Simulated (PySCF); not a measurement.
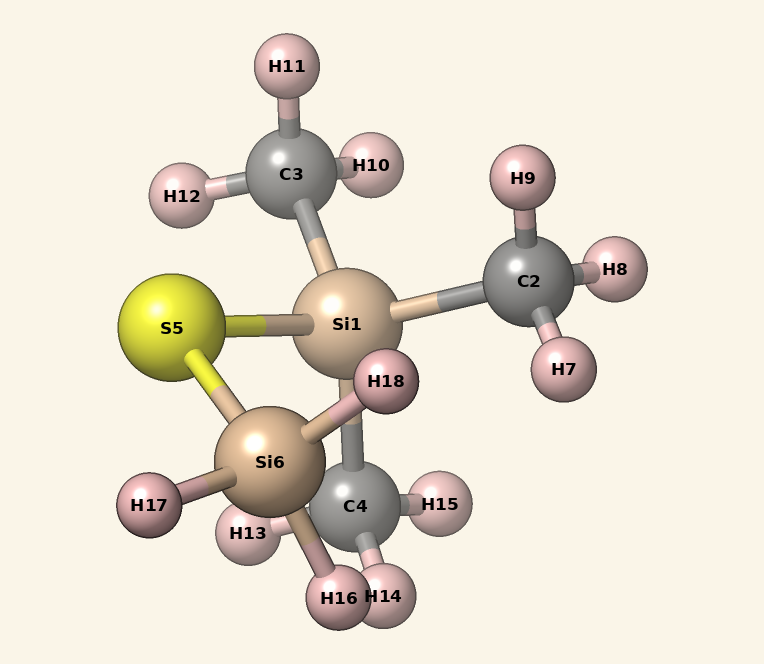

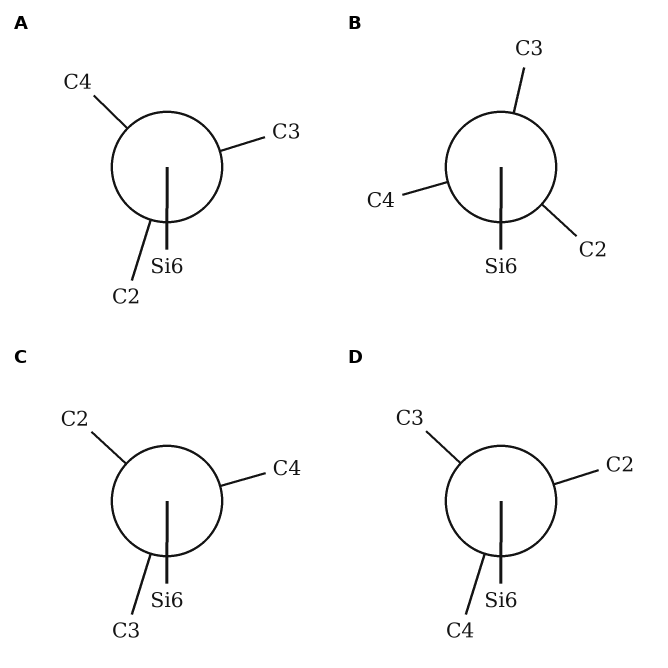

Atoms fade into the background with distance from the viewer. Bonds that would overlap in a projection are set slightly apart. The computed structure is the end point of a PBE0-D3(BJ)/def2-SVP optimisation. No frequency run is at hand to confirm it as a minimum.

Which Newman projection shows the view along S5–Si1, with S5 in front?

Answer. B. The torsion angle Si6–S5–Si1–C2 is −48°, synclinal (gauche).

The PBE0-D3(BJ)/def2-SVP geometry optimisation behind this (18 atoms in its input) took 80 s (wall time) on one thread of Arm Neoverse V1, with a peak memory of 0.62 GiB. The host was shared with other jobs, which can slow a run.
